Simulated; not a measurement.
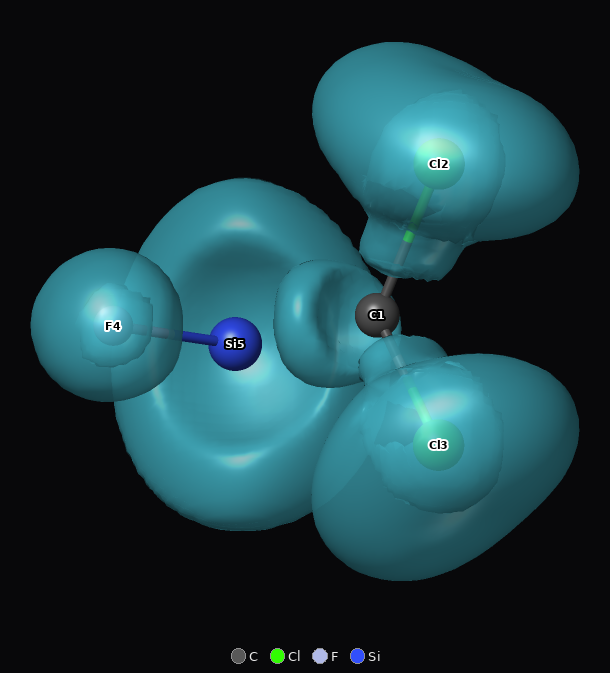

*CCl$_{2}$FSi (charge +1). Isosurface of the electron localisation function at 0.75 (cyan), seen at a tilt. Core shells and regions of very low density are left out.*

Geometry: B3LYP/6-31G*.

Computed with isolated molecule in a Gaussian basis; Kohn-Sham density functional theory, functional PBE0.

```yaml
atoms:
  - { symbol: C, position_ang: [-1.7067, 2.3767, -3.0569] }
  - { symbol: Cl, position_ang: [-0.9234, 2.8461, -1.6620] }
  - { symbol: Cl, position_ang: [-1.2140, 3.0243, -4.5122] }
  - { symbol: F, position_ang: [-2.5019, -0.2052, -3.1485] }
  - { symbol: Si, position_ang: [-3.3983, 1.1057, -2.9640] }
```

Identify the bonds, lone pairs and shells in this picture.

At this value the surface marks out two regions on Cl in which the atom's valence shell and bonds are merged, one lobe on Si, pointing away from the bonds (lone pairs), one region wrapped around C (its valence shell) and one region wrapped around F (its lone pairs, merged into a ring or cap).

Values along some short contacts:
Si–F (1.60 Å): the ELF peaks at about 0.85 in the valence shell of F, 0.5 Å from its nucleus, and is about 0.55 at the midpoint. C–Cl (1.67 Å): the ELF peaks at about 0.90 between the atoms (a covalent bond).

The run behind this (5 atoms in its input) took 15 s (wall time) on one thread of Intel Xeon Platinum 8259CL (Skylake/Cascade Lake). Launch command: `dft run input.yaml --threads 1 --pin off --max-ram 2610MiB --events-out events.jsonl --progress --plain --runs-dir runs`. The host was shared, so the time is rough. The program was a development build.
